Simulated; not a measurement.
## Molecular dynamics of CH$_{6}$BFO (part 1 of 4)

CH$_{6}$BFO, computed with RHF/cc-pVDZ.

It belongs to a series of runs on one base structure; here: dynamics from the highest image of the converged band. Figures and captions count atoms from 1; the log counts them from 0 in places.

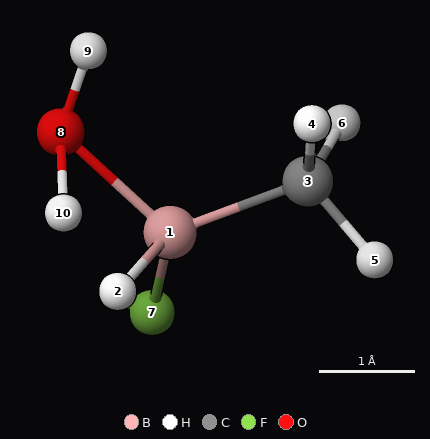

**Figure 1.** The structure as given in the input (ball-and-stick view, seen at a tilt; atoms are numbered from 1 in the order of the input). Bond lengths as drawn: B–C 1.58 Å, B–F 1.35 Å, B–H 1.41 Å, B–O 1.56 Å, C–H 1.09 to 1.10 Å and H–O 0.95 to 1.22 Å.

**Results in brief**

| quantity | value |
| --- | --- |
| outcome | finished |
| mean temperature over the second half | 1208 K |
| trajectory | 200 steps, 100 fs |
| ensemble | nve |
| temperature in the input | 100.0 K |
| time step | 0.5 fs |
| potential energy (last step) | −6541.6927 eV |
| mean-field energy (last step) | −6541.6927 eV |
| largest force (length of the vector) (last step) | 2.519 eV/Å |
| hardware | 1 thread of Arm Neoverse V1, 24 GiB of memory available, shared host |
| wall time | 4.5 min |
| peak memory | 0.14 GiB |

**Remarks**

So short a trajectory is not equilibrated.

**Input**
```yaml
crystal:
  periodic: [false, false, false]
  atoms:
    - { symbol: B, position_ang: [0.007995, 0.482142, 0.010731] }
    - { symbol: H, position_ang: [-0.384429, -0.572807, 0.852112] }
    - { symbol: C, position_ang: [1.329801, 0.102015, -0.765982] }
    - { symbol: H, position_ang: [2.123588, -0.268442, -0.110191] }
    - { symbol: H, position_ang: [1.131217, -0.669094, -1.514658] }
    - { symbol: H, position_ang: [1.711983, 0.981205, -1.297711] }
    - { symbol: F, position_ang: [-1.090752, 0.863059, -0.679195] }
    - { symbol: O, position_ang: [0.183659, 1.396618, 1.265774] }
    - { symbol: H, position_ang: [1.092725, 1.575517, 1.468407] }
    - { symbol: H, position_ang: [-0.151185, 0.240287, 1.437916] }
basis:
  gaussian: { orbitals: cc-pVDZ }
hamiltonian:
  xc: hf
md:
  timestep: 0.5
  n_steps: 200
  ensemble: nve
  temperature: 100.0
  initial_velocities: maxwell_boltzmann
  seed: 10249
```

Launch command:
```bash
dft run input.yaml --threads 1 --pin off --max-ram 2048MiB --backend cpu --events-out ev --progress --plain --runs-dir out
```

**Output**
```
Engine: dft, aarch64-unknown-linux-gnu
Functional definition: HF
  exchange = exact_x
  correlation = 0
894 factors; integrals over basis functions are off by at most 5.3e-4 eV
mean field evaluation 1: about -6537.1902 eV, gradient 3.8e1 eV
mean field evaluation 2: about -6537.3260 eV, gradient 3.8e1 eV
mean field evaluation 4: about -6540.4541 eV, gradient 3.5e0 eV
mean field evaluation 8: about -6540.4985 eV, gradient 1.8e-4 eV
mean field -6540.49848920 eV, -240.3588861688 hartree, gradient 2.2e-5 eV, S^2 0.000000; 0 other end points of the search recorded, 0 dependent functions left out
the calculation of the forces begins
reference -6540.49848920 eV, -240.3588861688 hartree; 17, 17 occupied and 69, 69 virtual orbitals, 894 factors
md step     0: t =     0.00 fs  T =   100.0 K  F+E_penalty+E_count = -6540.49848920 eV  E_kin = 0.103408 eV  conserved = -6540.39508120 eV  (34 SCF iters)
these checks for a lower state are left out or cut short: starts, cluster_reference, orbital_swaps, neighbouring_geometries, increment
894 factors; integrals over basis functions are off by at most 5.1e-4 eV
mean field evaluation 16: about -6540.4942 eV, gradient 7.7e-3 eV
mean field -6540.49418036 eV, -240.3587278219 hartree, gradient 8.5e-5 eV, S^2 0.000000; 0 other end points of the search recorded, 0 dependent functions left out
the calculation of the forces begins
reference -6540.49418036 eV, -240.3587278219 hartree; 17, 17 occupied and 69, 69 virtual orbitals, 894 factors
md step     1: t =     0.50 fs  T =    95.9 K  F+E_penalty+E_count = -6540.49418036 eV  E_kin = 0.099200 eV  conserved = -6540.39498057 eV  (34 SCF iters)
[... from here on the SCF iterations and repeated set-up lines of each step are left out, up to the last step ...]
md step     2: t =     1.00 fs  T =    85.2 K  F+E_penalty+E_count = -6540.48280744 eV  E_kin = 0.088085 eV  conserved = -6540.39472273 eV  (33 SCF iters)
md step     3: t =     1.50 fs  T =    71.5 K  F+E_penalty+E_count = -6540.46837154 eV  E_kin = 0.073956 eV  conserved = -6540.39441579 eV  (34 SCF iters)
md step     4: t =     2.00 fs  T =    59.4 K  F+E_penalty+E_count = -6540.45563693 eV  E_kin = 0.061449 eV  conserved = -6540.39418784 eV  (35 SCF iters)
md step     5: t =     2.50 fs  T =    52.3 K  F+E_penalty+E_count = -6540.44815975 eV  E_kin = 0.054039 eV  conserved = -6540.39412082 eV  (35 SCF iters)
md step     6: t =     3.00 fs  T =    51.1 K  F+E_penalty+E_count = -6540.44702117 eV  E_kin = 0.052810 eV  conserved = -6540.39421147 eV  (34 SCF iters)
md step     7: t =     3.50 fs  T =    54.6 K  F+E_penalty+E_count = -6540.45085595 eV  E_kin = 0.056470 eV  conserved = -6540.39438553 eV  (34 SCF iters)
md step     8: t =     4.00 fs  T =    60.4 K  F+E_penalty+E_count = -6540.45697239 eV  E_kin = 0.062423 eV  conserved = -6540.39454897 eV  (34 SCF iters)
md step     9: t =     4.50 fs  T =    65.9 K  F+E_penalty+E_count = -6540.46280567 eV  E_kin = 0.068171 eV  conserved = -6540.39463422 eV  (34 SCF iters)
md step    10: t =     5.00 fs  T =    70.0 K  F+E_penalty+E_count = -6540.46699625 eV  E_kin = 0.072380 eV  conserved = -6540.39461618 eV  (33 SCF iters)
md step    11: t =     5.50 fs  T =    72.8 K  F+E_penalty+E_count = -6540.46981759 eV  E_kin = 0.075314 eV  conserved = -6540.39450338 eV  (34 SCF iters)
md step    12: t =     6.00 fs  T =    76.1 K  F+E_penalty+E_count = -6540.47306318 eV  E_kin = 0.078741 eV  conserved = -6540.39432218 eV  (34 SCF iters)
md step    13: t =     6.50 fs  T =    82.7 K  F+E_penalty+E_count = -6540.47962860 eV  E_kin = 0.085522 eV  conserved = -6540.39410670 eV  (34 SCF iters)
md step    14: t =     7.00 fs  T =    95.8 K  F+E_penalty+E_count = -6540.49296266 eV  E_kin = 0.099069 eV  conserved = -6540.39389389 eV  (34 SCF iters)
md step    15: t =     7.50 fs  T =   118.7 K  F+E_penalty+E_count = -6540.51648782 eV  E_kin = 0.122769 eV  conserved = -6540.39371875 eV  (34 SCF iters)
md step    16: t =     8.00 fs  T =   154.2 K  F+E_penalty+E_count = -6540.55307837 eV  E_kin = 0.159468 eV  conserved = -6540.39361062 eV  (34 SCF iters)
md step    17: t =     8.50 fs  T =   204.1 K  F+E_penalty+E_count = -6540.60464791 eV  E_kin = 0.211046 eV  conserved = -6540.39360174 eV  (35 SCF iters)
md step    18: t =     9.00 fs  T =   268.8 K  F+E_penalty+E_count = -6540.67171393 eV  E_kin = 0.277962 eV  conserved = -6540.39375234 eV  (33 SCF iters)
md step    19: t =     9.50 fs  T =   346.6 K  F+E_penalty+E_count = -6540.75258608 eV  E_kin = 0.358419 eV  conserved = -6540.39416745 eV  (32 SCF iters)
md step    20: t =    10.00 fs  T =   432.3 K  F+E_penalty+E_count = -6540.84199447 eV  E_kin = 0.447049 eV  conserved = -6540.39494524 eV  (55 SCF iters)
md step    21: t =    10.50 fs  T =   516.4 K  F+E_penalty+E_count = -6540.92998770 eV  E_kin = 0.533985 eV  conserved = -6540.39600223 eV  (33 SCF iters)
md step    22: t =    11.00 fs  T =   586.8 K  F+E_penalty+E_count = -6541.00359295 eV  E_kin = 0.606750 eV  conserved = -6540.39684306 eV  (32 SCF iters)
md step    23: t =    11.50 fs  T =   635.9 K  F+E_penalty+E_count = -6541.05416217 eV  E_kin = 0.657540 eV  conserved = -6540.39662256 eV  (32 SCF iters)
md step    24: t =    12.00 fs  T =   670.8 K  F+E_penalty+E_count = -6541.08864229 eV  E_kin = 0.693644 eV  conserved = -6540.39499850 eV  (32 SCF iters)
md step    25: t =    12.50 fs  T =   714.8 K  F+E_penalty+E_count = -6541.13246515 eV  E_kin = 0.739207 eV  conserved = -6540.39325767 eV  (32 SCF iters)
md step    26: t =    13.00 fs  T =   790.0 K  F+E_penalty+E_count = -6541.21041721 eV  E_kin = 0.816912 eV  conserved = -6540.39350489 eV  (32 SCF iters)
md step    27: t =    13.50 fs  T =   892.3 K  F+E_penalty+E_count = -6541.31860264 eV  E_kin = 0.922716 eV  conserved = -6540.39588687 eV  (32 SCF iters)
md step    28: t =    14.00 fs  T =   991.3 K  F+E_penalty+E_count = -6541.42337717 eV  E_kin = 1.025111 eV  conserved = -6540.39826603 eV  (32 SCF iters)
md step    29: t =    14.50 fs  T =  1055.8 K  F+E_penalty+E_count = -6541.49074774 eV  E_kin = 1.091774 eV  conserved = -6540.39897417 eV  (32 SCF iters)
md step    30: t =    15.00 fs  T =  1075.7 K  F+E_penalty+E_count = -6541.51044703 eV  E_kin = 1.112316 eV  conserved = -6540.39813072 eV  (33 SCF iters)
md step    31: t =    15.50 fs  T =  1062.6 K  F+E_penalty+E_count = -6541.49549955 eV  E_kin = 1.098831 eV  conserved = -6540.39666865 eV  (33 SCF iters)
md step    32: t =    16.00 fs  T =  1038.3 K  F+E_penalty+E_count = -6541.46902930 eV  E_kin = 1.073715 eV  conserved = -6540.39531465 eV  (33 SCF iters)
md step    33: t =    16.50 fs  T =  1023.7 K  F+E_penalty+E_count = -6541.45299411 eV  E_kin = 1.058618 eV  conserved = -6540.39437647 eV  (32 SCF iters)
md step    34: t =    17.00 fs  T =  1033.7 K  F+E_penalty+E_count = -6541.46283406 eV  E_kin = 1.068901 eV  conserved = -6540.39393343 eV  (33 SCF iters)
md step    35: t =    17.50 fs  T =  1075.0 K  F+E_penalty+E_count = -6541.50571761 eV  E_kin = 1.111687 eV  conserved = -6540.39403057 eV  (35 SCF iters)
md step    36: t =    18.00 fs  T =  1145.8 K  F+E_penalty+E_count = -6541.57962355 eV  E_kin = 1.184888 eV  conserved = -6540.39473512 eV  (35 SCF iters)
md step    37: t =    18.50 fs  T =  1234.3 K  F+E_penalty+E_count = -6541.67242774 eV  E_kin = 1.276382 eV  conserved = -6540.39604574 eV  (34 SCF iters)
md step    38: t =    19.00 fs  T =  1319.7 K  F+E_penalty+E_count = -6541.76235543 eV  E_kin = 1.364662 eV  conserved = -6540.39769363 eV  (34 SCF iters)
md step    39: t =    19.50 fs  T =  1376.9 K  F+E_penalty+E_count = -6541.82271678 eV  E_kin = 1.423779 eV  conserved = -6540.39893738 eV  (35 SCF iters)
md step    40: t =    20.00 fs  T =  1387.6 K  F+E_penalty+E_count = -6541.83357984 eV  E_kin = 1.434911 eV  conserved = -6540.39866881 eV  (35 SCF iters)
md step    41: t =    20.50 fs  T =  1355.3 K  F+E_penalty+E_count = -6541.79787797 eV  E_kin = 1.401531 eV  conserved = -6540.39634715 eV  (35 SCF iters)
md step    42: t =    21.00 fs  T =  1309.9 K  F+E_penalty+E_count = -6541.74793766 eV  E_kin = 1.354566 eV  conserved = -6540.39337159 eV  (34 SCF iters)
md step    43: t =    21.50 fs  T =  1288.5 K  F+E_penalty+E_count = -6541.72485473 eV  E_kin = 1.332412 eV  conserved = -6540.39244307 eV  (35 SCF iters)
md step    44: t =    22.00 fs  T =  1303.1 K  F+E_penalty+E_count = -6541.74176049 eV  E_kin = 1.347478 eV  conserved = -6540.39428211 eV  (34 SCF iters)
md step    45: t =    22.50 fs  T =  1331.9 K  F+E_penalty+E_count = -6541.77396438 eV  E_kin = 1.377257 eV  conserved = -6540.39670722 eV  (35 SCF iters)
md step    46: t =    23.00 fs  T =  1344.3 K  F+E_penalty+E_count = -6541.78780377 eV  E_kin = 1.390121 eV  conserved = -6540.39768280 eV  (34 SCF iters)
md step    47: t =    23.50 fs  T =  1327.0 K  F+E_penalty+E_count = -6541.76939567 eV  E_kin = 1.372271 eV  conserved = -6540.39712448 eV  (35 SCF iters)
md step    48: t =    24.00 fs  T =  1287.6 K  F+E_penalty+E_count = -6541.72740784 eV  E_kin = 1.331470 eV  conserved = -6540.39593831 eV  (34 SCF iters)
md step    49: t =    24.50 fs  T =  1243.4 K  F+E_penalty+E_count = -6541.68059452 eV  E_kin = 1.285732 eV  conserved = -6540.39486272 eV  (35 SCF iters)
md step    50: t =    25.00 fs  T =  1211.0 K  F+E_penalty+E_count = -6541.64648882 eV  E_kin = 1.252282 eV  conserved = -6540.39420639 eV  (35 SCF iters)
md step    51: t =    25.50 fs  T =  1201.1 K  F+E_penalty+E_count = -6541.63610315 eV  E_kin = 1.242073 eV  conserved = -6540.39403023 eV  (35 SCF iters)
md step    52: t =    26.00 fs  T =  1216.8 K  F+E_penalty+E_count = -6541.65255371 eV  E_kin = 1.258226 eV  conserved = -6540.39432768 eV  (35 SCF iters)
md step    53: t =    26.50 fs  T =  1253.2 K  F+E_penalty+E_count = -6541.69103118 eV  E_kin = 1.295946 eV  conserved = -6540.39508534 eV  (58 SCF iters)
md step    54: t =    27.00 fs  T =  1298.7 K  F+E_penalty+E_count = -6541.73920077 eV  E_kin = 1.342982 eV  conserved = -6540.39621860 eV  (35 SCF iters)
md step    55: t =    27.50 fs  T =  1336.1 K  F+E_penalty+E_count = -6541.77903685 eV  E_kin = 1.381660 eV  conserved = -6540.39737696 eV  (35 SCF iters)
md step    56: t =    28.00 fs  T =  1349.1 K  F+E_penalty+E_count = -6541.79286364 eV  E_kin = 1.395104 eV  conserved = -6540.39775994 eV  (37 SCF iters)
md step    57: t =    28.50 fs  T =  1333.6 K  F+E_penalty+E_count = -6541.77555447 eV  E_kin = 1.379075 eV  conserved = -6540.39647909 eV  (37 SCF iters)
md step    58: t =    29.00 fs  T =  1308.0 K  F+E_penalty+E_count = -6541.74642393 eV  E_kin = 1.352526 eV  conserved = -6540.39389783 eV  (37 SCF iters)
md step    59: t =    29.50 fs  T =  1305.3 K  F+E_penalty+E_count = -6541.74216564 eV  E_kin = 1.349766 eV  conserved = -6540.39239929 eV  (36 SCF iters)
md step    60: t =    30.00 fs  T =  1343.5 K  F+E_penalty+E_count = -6541.78318698 eV  E_kin = 1.389245 eV  conserved = -6540.39394189 eV  (36 SCF iters)
md step    61: t =    30.50 fs  T =  1402.6 K  F+E_penalty+E_count = -6541.84753310 eV  E_kin = 1.450384 eV  conserved = -6540.39714861 eV  (36 SCF iters)
md step    62: t =    31.00 fs  T =  1441.2 K  F+E_penalty+E_count = -6541.88946501 eV  E_kin = 1.490309 eV  conserved = -6540.39915605 eV  (36 SCF iters)
md step    63: t =    31.50 fs  T =  1431.6 K  F+E_penalty+E_count = -6541.87926385 eV  E_kin = 1.480353 eV  conserved = -6540.39891083 eV  (37 SCF iters)
md step    64: t =    32.00 fs  T =  1375.9 K  F+E_penalty+E_count = -6541.81997596 eV  E_kin = 1.422757 eV  conserved = -6540.39721934 eV  (36 SCF iters)
md step    65: t =    32.50 fs  T =  1297.7 K  F+E_penalty+E_count = -6541.73720725 eV  E_kin = 1.341970 eV  conserved = -6540.39523710 eV  (36 SCF iters)
md step    66: t =    33.00 fs  T =  1226.5 K  F+E_penalty+E_count = -6541.66201409 eV  E_kin = 1.268313 eV  conserved = -6540.39370088 eV  (35 SCF iters)
md step    67: t =    33.50 fs  T =  1185.7 K  F+E_penalty+E_count = -6541.61901666 eV  E_kin = 1.226089 eV  conserved = -6540.39292802 eV  (36 SCF iters)
md step    68: t =    34.00 fs  T =  1187.4 K  F+E_penalty+E_count = -6541.62083707 eV  E_kin = 1.227843 eV  conserved = -6540.39299363 eV  (36 SCF iters)
md step    69: t =    34.50 fs  T =  1230.8 K  F+E_penalty+E_count = -6541.66655937 eV  E_kin = 1.272707 eV  conserved = -6540.39385227 eV  (36 SCF iters)
md step    70: t =    35.00 fs  T =  1302.7 K  F+E_penalty+E_count = -6541.74241364 eV  E_kin = 1.347046 eV  conserved = -6540.39536770 eV  (37 SCF iters)
md step    71: t =    35.50 fs  T =  1380.0 K  F+E_penalty+E_count = -6541.82424944 eV  E_kin = 1.427022 eV  conserved = -6540.39722792 eV  (37 SCF iters)
md step    72: t =    36.00 fs  T =  1435.4 K  F+E_penalty+E_count = -6541.88303803 eV  E_kin = 1.484274 eV  conserved = -6540.39876359 eV  (36 SCF iters)
md step    73: t =    36.50 fs  T =  1447.5 K  F+E_penalty+E_count = -6541.89574638 eV  E_kin = 1.496821 eV  conserved = -6540.39892524 eV  (36 SCF iters)
md step    74: t =    37.00 fs  T =  1415.6 K  F+E_penalty+E_count = -6541.86088594 eV  E_kin = 1.463889 eV  conserved = -6540.39699721 eV  (37 SCF iters)
md step    75: t =    37.50 fs  T =  1366.8 K  F+E_penalty+E_count = -6541.80737249 eV  E_kin = 1.413341 eV  conserved = -6540.39403146 eV  (36 SCF iters)
md step    76: t =    38.00 fs  T =  1339.4 K  F+E_penalty+E_count = -6541.77779411 eV  E_kin = 1.385046 eV  conserved = -6540.39274810 eV  (36 SCF iters)
md step    77: t =    38.50 fs  T =  1350.1 K  F+E_penalty+E_count = -6541.79044777 eV  E_kin = 1.396066 eV  conserved = -6540.39438199 eV  (37 SCF iters)
md step    78: t =    39.00 fs  T =  1378.7 K  F+E_penalty+E_count = -6541.82263995 eV  E_kin = 1.425672 eV  conserved = -6540.39696763 eV  (37 SCF iters)
md step    79: t =    39.50 fs  T =  1391.5 K  F+E_penalty+E_count = -6541.83709796 eV  E_kin = 1.438939 eV  conserved = -6540.39815879 eV  (37 SCF iters)
md step    80: t =    40.00 fs  T =  1371.0 K  F+E_penalty+E_count = -6541.81532110 eV  E_kin = 1.417700 eV  conserved = -6540.39762098 eV  (37 SCF iters)
md step    81: t =    40.50 fs  T =  1322.9 K  F+E_penalty+E_count = -6541.76429101 eV  E_kin = 1.367990 eV  conserved = -6540.39630124 eV  (37 SCF iters)
md step    82: t =    41.00 fs  T =  1265.6 K  F+E_penalty+E_count = -6541.70375631 eV  E_kin = 1.308686 eV  conserved = -6540.39506995 eV  (36 SCF iters)
md step    83: t =    41.50 fs  T =  1217.3 K  F+E_penalty+E_count = -6541.65303219 eV  E_kin = 1.258734 eV  conserved = -6540.39429820 eV  (37 SCF iters)
md step    84: t =    42.00 fs  T =  1190.0 K  F+E_penalty+E_count = -6541.62463121 eV  E_kin = 1.230598 eV  conserved = -6540.39403305 eV  (37 SCF iters)
md step    85: t =    42.50 fs  T =  1188.2 K  F+E_penalty+E_count = -6541.62291871 eV  E_kin = 1.228676 eV  conserved = -6540.39424273 eV  (37 SCF iters)
md step    86: t =    43.00 fs  T =  1208.2 K  F+E_penalty+E_count = -6541.64433628 eV  E_kin = 1.249406 eV  conserved = -6540.39493062 eV  (37 SCF iters)
md step    87: t =    43.50 fs  T =  1239.2 K  F+E_penalty+E_count = -6541.67750329 eV  E_kin = 1.281426 eV  conserved = -6540.39607742 eV  (37 SCF iters)
md step    88: t =    44.00 fs  T =  1263.6 K  F+E_penalty+E_count = -6541.70407529 eV  E_kin = 1.306658 eV  conserved = -6540.39741754 eV  (37 SCF iters)
md step    89: t =    44.50 fs  T =  1262.3 K  F+E_penalty+E_count = -6541.70356164 eV  E_kin = 1.305366 eV  conserved = -6540.39819565 eV  (37 SCF iters)
md step    90: t =    45.00 fs  T =  1226.0 K  F+E_penalty+E_count = -6541.66515002 eV  E_kin = 1.267798 eV  conserved = -6540.39735191 eV  (37 SCF iters)
md step    91: t =    45.50 fs  T =  1168.0 K  F+E_penalty+E_count = -6541.60255180 eV  E_kin = 1.207833 eV  conserved = -6540.39471850 eV  (34 SCF iters)
md step    92: t =    46.00 fs  T =  1123.8 K  F+E_penalty+E_count = -6541.55440045 eV  E_kin = 1.162113 eV  conserved = -6540.39228786 eV  (33 SCF iters)
md step    93: t =    46.50 fs  T =  1124.1 K  F+E_penalty+E_count = -6541.55501447 eV  E_kin = 1.162372 eV  conserved = -6540.39264297 eV  (33 SCF iters)
md step    94: t =    47.00 fs  T =  1164.1 K  F+E_penalty+E_count = -6541.59925486 eV  E_kin = 1.203824 eV  conserved = -6540.39543136 eV  (33 SCF iters)
md step    95: t =    47.50 fs  T =  1208.3 K  F+E_penalty+E_count = -6541.64727868 eV  E_kin = 1.249436 eV  conserved = -6540.39784292 eV  (33 SCF iters)
md step    96: t =    48.00 fs  T =  1223.3 K  F+E_penalty+E_count = -6541.66317242 eV  E_kin = 1.264946 eV  conserved = -6540.39822625 eV  (34 SCF iters)
md step    97: t =    48.50 fs  T =  1201.8 K  F+E_penalty+E_count = -6541.63986051 eV  E_kin = 1.242802 eV  conserved = -6540.39705834 eV  (34 SCF iters)
md step    98: t =    49.00 fs  T =  1159.1 K  F+E_penalty+E_count = -6541.59412372 eV  E_kin = 1.198624 eV  conserved = -6540.39549950 eV  (33 SCF iters)
md step    99: t =    49.50 fs  T =  1117.5 K  F+E_penalty+E_count = -6541.54990111 eV  E_kin = 1.155577 eV  conserved = -6540.39432426 eV  (33 SCF iters)
md step   100: t =    50.00 fs  T =  1094.9 K  F+E_penalty+E_count = -6541.52600044 eV  E_kin = 1.132215 eV  conserved = -6540.39378528 eV  (33 SCF iters)
md step   101: t =    50.50 fs  T =  1100.1 K  F+E_penalty+E_count = -6541.53142787 eV  E_kin = 1.137575 eV  conserved = -6540.39385250 eV  (33 SCF iters)
md step   102: t =    51.00 fs  T =  1132.3 K  F+E_penalty+E_count = -6541.56530654 eV  E_kin = 1.170857 eV  conserved = -6540.39445001 eV  (33 SCF iters)
md step   103: t =    51.50 fs  T =  1182.1 K  F+E_penalty+E_count = -6541.61795317 eV  E_kin = 1.222409 eV  conserved = -6540.39554409 eV  (34 SCF iters)
md step   104: t =    52.00 fs  T =  1232.8 K  F+E_penalty+E_count = -6541.67184419 eV  E_kin = 1.274831 eV  conserved = -6540.39701334 eV  (34 SCF iters)
md step   105: t =    52.50 fs  T =  1263.0 K  F+E_penalty+E_count = -6541.70439602 eV  E_kin = 1.306056 eV  conserved = -6540.39833969 eV  (37 SCF iters)
```
